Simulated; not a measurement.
## Electronic structure of CH₇AsOSi in real space

The calculation's input:

```
crystal:
  periodic: [false, false, false]
  atoms:
    - {symbol: C, position_ang: [0.193591, 2.189853, -0.128046]}
    - {symbol: O, position_ang: [-0.282974, 0.873548, 0.029543]}
    - {symbol: As, position_ang: [0.992466, -0.362198, 0.371936]}
    - {symbol: Si, position_ang: [-0.560171, -2.154922, 0.331480]}
    - {symbol: H, position_ang: [-0.676259, 2.849163, -0.167004]}
    - {symbol: H, position_ang: [0.760629, 2.308224, -1.060713]}
    - {symbol: H, position_ang: [0.831969, 2.503519, 0.707974]}
    - {symbol: H, position_ang: [1.401055, -0.646868, -1.084204]}
    - {symbol: H, position_ang: [-1.363777, -2.125251, 1.579743]}
    - {symbol: H, position_ang: [-1.456872, -2.074404, -0.848404]}
    - {symbol: H, position_ang: [0.225843, -3.417667, 0.288294]}
basis:
  gaussian: {orbitals: def2-TZVPP}
hamiltonian: {xc: pbe0, dispersion: d4}
output: {orbitals: {seedname: orbitals}}
```

Launched as:

```sh
dft run in.yaml --threads 2 --pin off --events-out ev --progress --plain --max-ram 32768MiB --backend cpu
```

Geometry: PBE0-D4/def2-TZVP.

Theory: RKS PBE0-D4/def2-TZVPP.

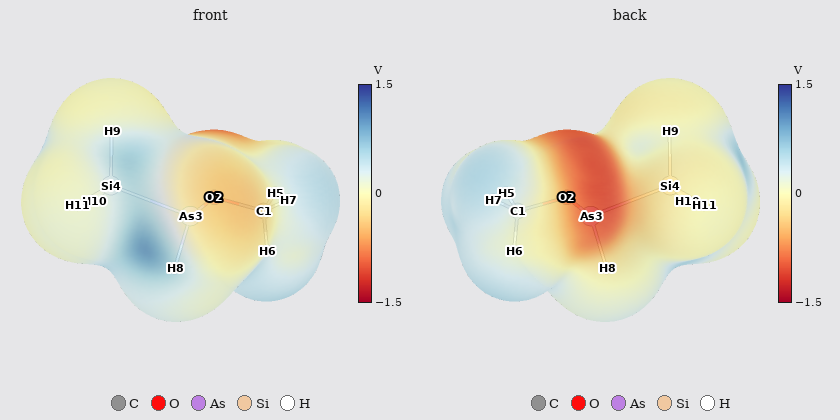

Figure 1. The molecular electrostatic potential painted on the density surface at 0.001 e/bohr³, seen from the front and from behind; the colour scale runs from red (negative) to blue (positive).

Describe the electrostatic potential map.

Answer. The most negative region (about −1.1 V, or −25 kcal/mol for a unit charge) lies over O2, the most positive (about +0.9 V, or +21 kcal/mol for a unit charge) over As3 and Si4. O2 is a likely acceptor of a hydrogen bond.

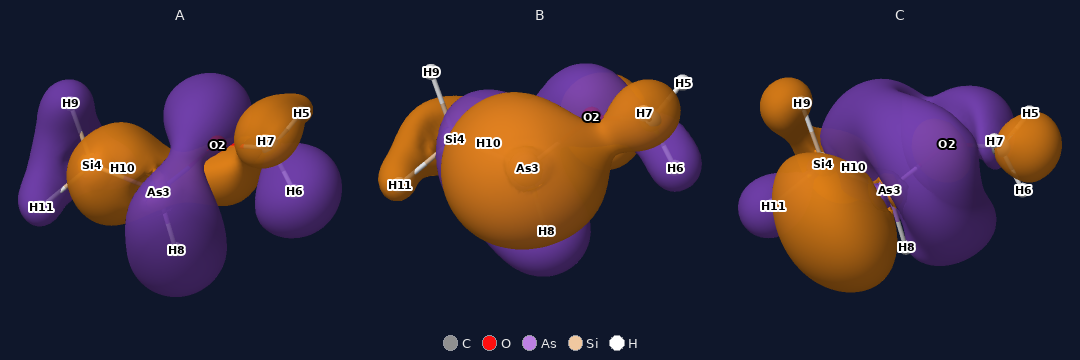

Figure 2. Three frontier orbitals at ±0.06 Å⁻³ᐟ² (orange and purple are the two phases), in no order.

Which picture is the HOMO−1, the HOMO and the LUMO?

Answer. A is the HOMO−1 (−7.99 eV). Its weight (Hirshfeld) is mainly on O2 (about 40 %), As3 (about 20 %), Si4 (about 10 %), C1 (about 10 %), H8 (about 5 %) and H6 (about 5 %). B is the HOMO (−7.00 eV). It lies mainly on As3 (about 50 %), O2 (about 20 %) and Si4 (about 10 %). C is the LUMO (−0.72 eV). Its weight (Hirshfeld) is mainly on As3 (about 50 %), Si4 (about 15 %) and O2 (about 15 %).

What is the HOMO–LUMO gap?

Answer. 6.28 eV between the orbital energies.

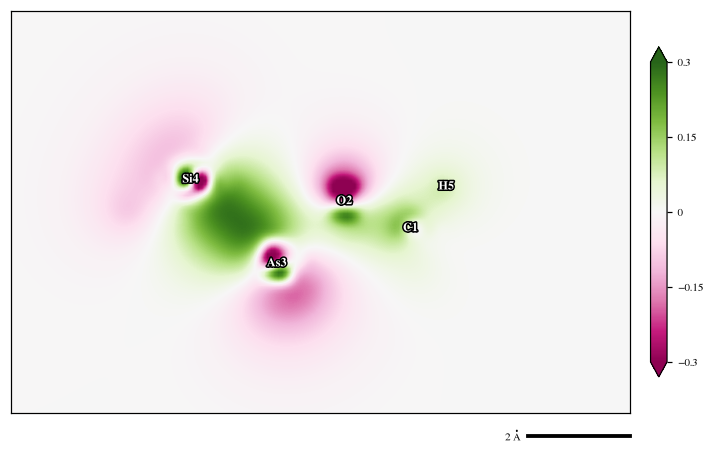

Figure 3. The HOMO−1 on the plane of atoms O2, As3 and Si4 (values in Å⁻³ᐟ²; the overall sign is arbitrary).

Describe this orbital and give its energy.

Answer. It lies mainly on O2 (about 40 %), As3 (about 20 %), Si4 (about 10 %), C1 (about 10 %), H8 (about 5 %) and H6 (about 5 %). Its energy is −7.99 eV.

The PBE0-D4/def2-TZVPP single point behind this (11 atoms in its input) took 8 s (wall time) on 2 threads (processor not recorded). The program was a development build.
